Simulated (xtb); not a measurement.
# GFN0-xTB run of C2H6BBrS (SMILES CCB(S)Br)

Aim: the vertical singlet–triplet gap of C2H6BBrS at GFN0-xTB, from 2 runs. 

Program for the calculation: xtb 6.7.1.

17 further runs of the same task are left out: 17 set aside as unsound or not needed.

## Step 1: The system as given

The species is C2H6BBrS (11 atoms), meant as a singlet with charge 0. As SMILES, `CCB(S)Br`. The coordinates come from a PBE0-D4/def2-TZVP relaxation. This is one conformer, not always the lowest.

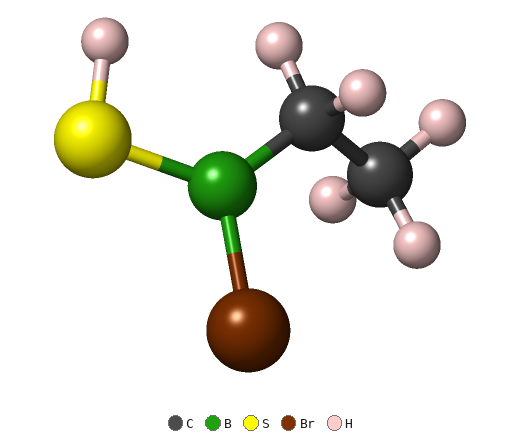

The structure, seen from a chosen angle (carbon dark grey, boron green, sulfur yellow, bromine brown, hydrogen pink).

## Step 2: Energy and gradient at GFN0-xTB

Contents of .CHRG:

```
0
```

Contents of .UHF:

```
0
```

Contents of geom.xyz:

```xyz
11
C2H6BBrS
C     -0.661600     1.285200     0.348700
C      0.071000    -0.040900     0.536300
B      0.666700    -0.685600    -0.756800
S      0.657500    -2.429600    -1.140000
Br     1.554400     0.411300    -2.073000
H     -1.005100     1.681100     1.306600
H     -0.013600     2.032000    -0.112700
H     -1.535700     1.166200    -0.295600
H      0.928600     0.113900     1.208100
H     -0.574100    -0.761200     1.049900
H     -0.022900    -2.829300    -0.050800
```

Launch:

```sh
$ xtb geom.xyz --grad --gfn 0 --json > out.txt
```

What it wrote, cut to the lines that bear on the results:

```text
* xtb version 6.7.1
[...]
          :  # basis functions                  44          :
[...]
          :  # electrons                        30          :
[...]
 Zeroth order Hamiltonian       ...        0 min,  0.000 sec ( 12.312%)
[...]
         ::                     SUMMARY                     ::
         :::::::::::::::::::::::::::::::::::::::::::::::::::::
         :: total energy             -15.838550759748 Eh    ::
         :: gradient norm              0.027638325335 Eh/a0 ::
         :: HOMO-LUMO gap              4.810190095498 eV    ::
         ::.................................................::
         :: H0 energy                -15.946761070733 Eh    ::
         :: repulsion energy           0.152535097393 Eh    ::
         :: electrostat energy        -0.028590360128 Eh    ::
         :: -> Gsolv                   0.000000000000 Eh    ::
         ::    -> Gsasa                0.000000000000 Eh    ::
         ::    -> Gshift               0.000000000000 Eh    ::
         :: dispersion energy         -0.003260751773 Eh    ::
         :: short-range corr.         -0.012473674508 Eh    ::
         :: add. restraining           0.000000000000 Eh    ::
         :: total charge               0.000000000000 e     ::
         :::::::::::::::::::::::::::::::::::::::::::::::::::::
[...]
        15        2.0000           -0.4136771             -11.2567 (HOMO)
        16                         -0.2369059              -6.4465 (LUMO)
[...]
     #   Z          covCN         q      C6AA      α(0)
     1   6 C        3.749    -0.369    31.829     8.143
     2   6 C        3.739    -0.073    24.570     7.157
     3   5 B        2.649     0.018    36.425     9.896
     4  16 S        1.998     0.004   138.357    19.832
     5  35 Br       1.034    -0.245   187.406    22.087
     6   1 H        0.924     0.129     1.542     1.942
     7   1 H        0.924     0.165     1.294     1.779
     8   1 H        0.924     0.148     1.405     1.854
     9   1 H        0.923     0.094     1.842     2.122
    10   1 H        0.924     0.076     2.026     2.226
    11   1 H        0.922     0.053     2.278     2.360
[...]
     #   Z sym  total        # sym  WBO       # sym  WBO       # sym  WBO
 ---------------------------------------------------------------------------
     1   6 C    3.979 --     2 C    1.021     6 H    0.983     8 H    0.981
                             7 H    0.977
     2   6 C    3.916 --     1 C    1.021    10 H    0.972     9 H    0.961
                             3 B    0.932
     3   5 B    2.907 --     4 S    1.042     2 C    0.932     5 Br   0.886
     4  16 S    2.081 --     3 B    1.042    11 H    0.959
     5  35 Br   0.990 --     3 B    0.886
     6   1 H    0.984 --     1 C    0.983
     7   1 H    0.986 --     1 C    0.977
     8   1 H    0.984 --     1 C    0.981
     9   1 H    0.987 --     2 C    0.961
    10   1 H    0.985 --     2 C    0.972
    11   1 H    0.976 --     4 S    0.959
[...]
          | TOTAL ENERGY              -15.838550759748 Eh   |
          | GRADIENT NORM               0.027638325335 Eh/α |
          | HOMO-LUMO GAP               4.810190095498 eV   |
           -------------------------------------------------
[...]
```

Standard error:

```text
normal termination of xtb
```

Wall time 0.052 s (1 thread of Intel Xeon Platinum 8259CL at 2.50GHz (Skylake/Cascade Lake), shared host).

## Step 3: The triplet, same level

Contents of mol.coord:

```
$coord
     -1.250242804052      2.428676015369      0.658947499657  c
      0.134170554848     -0.077289798497      1.013460120637  c
      1.259880407288     -1.295596231043     -1.430144731117  b
      1.242494926941     -4.591278592391     -2.154287782073  s
      2.937390288118      0.777244355059     -3.917402256349  br
     -1.899363727861      3.176818588108      2.469116154436  h
     -0.025700275295      3.839923485240     -0.212972134245  h
     -2.902052409588      2.203798606539     -0.558603042439  h
      1.754799679327      0.215239805595      2.282978131160  h
     -1.084891768148     -1.438459526065      1.984023458245  h
     -0.043274728254     -5.346602124404     -0.095998087131  h
$end
```

Launch:

```sh
$ xtb mol.coord --json --gfn 0 --grad --uhf 2 | tee mol.out
```

What it wrote, cut to the lines that bear on the results:

```text
* xtb version 6.7.1
[...]
          :  # basis functions                  44          :
[...]
          :  # electrons                        30          :
[...]
 Zeroth order Hamiltonian       ...        0 min,  0.001 sec (  9.936%)
[...]
         ::                     SUMMARY                     ::
         :::::::::::::::::::::::::::::::::::::::::::::::::::::
         :: total energy             -15.662274853033 Eh    ::
         :: gradient norm              0.048817389316 Eh/a0 ::
         :: HOMO-LUMO gap              1.088540836346 eV    ::
         ::.................................................::
         :: H0 energy                -15.770485164013 Eh    ::
         :: repulsion energy           0.152535097389 Eh    ::
         :: electrostat energy        -0.028590360128 Eh    ::
         :: -> Gsolv                   0.000000000000 Eh    ::
         ::    -> Gsasa                0.000000000000 Eh    ::
         ::    -> Gshift               0.000000000000 Eh    ::
         :: dispersion energy         -0.003260751773 Eh    ::
         :: short-range corr.         -0.012473674508 Eh    ::
         :: add. restraining           0.000000000000 Eh    ::
         :: total charge               0.000000000000 e     ::
         :::::::::::::::::::::::::::::::::::::::::::::::::::::
[...]
        16        1.0000           -0.2369059              -6.4465 (HOMO)
        17                         -0.1969028              -5.3580 (LUMO)
[...]
     #   Z          covCN         q      C6AA      α(0)
     1   6 c        3.749    -0.369    31.829     8.143
     2   6 c        3.739    -0.073    24.570     7.157
     3   5 b        2.649     0.018    36.425     9.896
     4  16 s        1.998     0.004   138.357    19.832
     5  35 br       1.034    -0.245   187.406    22.087
     6   1 h        0.924     0.129     1.542     1.942
     7   1 h        0.924     0.165     1.294     1.779
     8   1 h        0.924     0.148     1.405     1.854
     9   1 h        0.923     0.094     1.842     2.122
    10   1 h        0.924     0.076     2.026     2.226
    11   1 h        0.922     0.053     2.278     2.360
[...]
          | TOTAL ENERGY              -15.662274853033 Eh   |
          | GRADIENT NORM               0.048817389316 Eh/α |
          | HOMO-LUMO GAP               1.088540836346 eV   |
           -------------------------------------------------
[...]
```

Standard error:

```text
normal termination of xtb
```

Run time: 0.064 s. Hardware: 1 thread of Intel Xeon Platinum 8259CL at 2.50GHz (Skylake/Cascade Lake), shared host.

## Step 4: Results

At GFN0-xTB:

| quantity | value |
| --- | --- |
| singlet: total energy | -15.83855 Eh |
| singlet: dipole moment | 3.72 D |
| singlet: HOMO energy | -11.26 eV |
| singlet: LUMO energy | -6.45 eV |
| singlet: HOMO–LUMO gap | 4.81 eV |
| singlet: dispersion energy | -8.56 kJ/mol |
| singlet: largest force on an atom | 0.766 eV/Å |
| singlet: mean polarisability (D4 model) | 79.4 bohr³ |
| triplet: total energy | -15.66227 Eh |
| triplet: dipole moment | 2.75 D |
| triplet: HOMO energy (partly filled) | -6.45 eV |
| triplet: LUMO energy | -5.36 eV |
| triplet: dispersion energy | -8.56 kJ/mol |
| triplet: largest force on an atom | 1.737 eV/Å |
| triplet: mean polarisability (D4 model) | 79.4 bohr³ |
| vertical energy of the triplet above the singlet | 4.797 eV |

The method runs without spin polarisation, so open shells lack the exchange term that lowers high spin: such gaps come out too high and can have the wrong sign. The largest force (singlet) is 0.77 eV/Å: the shape isn't a stationary point for this species at this level. At this shape the triplet lies 4.80 eV (111 kcal/mol) above the singlet.
